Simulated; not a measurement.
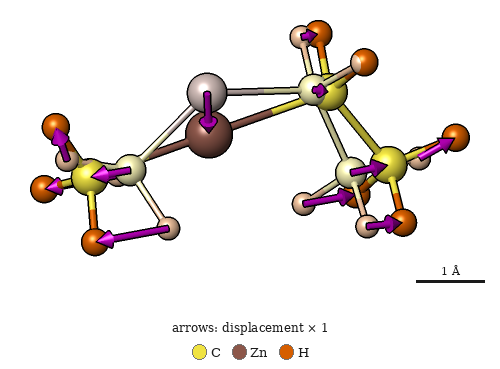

This is a relaxation of C₃H₈Zn (coarse preliminary run). The starting structure is drawn faded, the final one solid; purple arrows show the displacements, at their true length. The two geometries are superimposed by the best rigid fit.

The picture is a ball-and-stick view, seen at a tilt.

The start comes from a force field.

Theory: RKS PBE-D4/def2-SVP.

Input
```yaml
crystal:
  periodic: [false, false, false]
  atoms:
    - {symbol: C, position_ang: [-0.898400, 1.224400, 0.287000]}
    - {symbol: C, position_ang: [-0.490600, 0.059200, 1.070200]}
    - {symbol: Zn, position_ang: [0.795300, -1.056300, 0.443500]}
    - {symbol: C, position_ang: [1.294500, -1.206000, -1.072500]}
    - {symbol: H, position_ang: [-1.336700, 0.931100, -0.726700]}
    - {symbol: H, position_ang: [-1.746800, 1.821200, 0.826900]}
    - {symbol: H, position_ang: [-0.062700, 1.957100, 0.115700]}
    - {symbol: H, position_ang: [-0.047900, 0.401700, 2.048500]}
    - {symbol: H, position_ang: [-1.331400, -0.619800, 1.269300]}
    - {symbol: H, position_ang: [1.636000, -0.210500, -1.269400]}
    - {symbol: H, position_ang: [0.281400, -1.372800, -1.633900]}
    - {symbol: H, position_ang: [1.984300, -1.984400, -1.324700]}
basis:
  gaussian: {orbitals: def2-SVP}
hamiltonian: {xc: pbe, dispersion: d4}
relax: {f_tol: 0.03, max_steps: 200}
```

Question: Which element moves most?

Answer: Hydrogen: up to 1.21 Å, against 0.76 Å for zinc.

Question: Describe the change and its energy.

Answer: Over 9 accepted moves (10 points after the start) the energy falls by 288.7 kJ/mol. Largest force component: 9 eV/Å at the start, 0.011 eV/Å at the end. The line search rejected the trial step at point 8 of the run, counted from 0. H11 moves most after the best rigid fit: 1.21 Å. Largest moves by element: H 1.21 Å, Zn 0.76 Å, C 0.64 Å. Some distances before and after: Zn3–C4 1.603 → 1.950 Å, C2–Zn3 1.814 → 1.961 Å, C1–C2 1.462 → 1.536 Å, C1–H6 1.169 → 1.113 Å. Among the angles between lasting bonds that change: C2–Zn3–C4 127.2° → 179.7°, Zn3–C4–H10 100.7° → 111.3°, Zn3–C4–H12 119.4° → 111.6°. The run took about 80 core-seconds on a shared host.
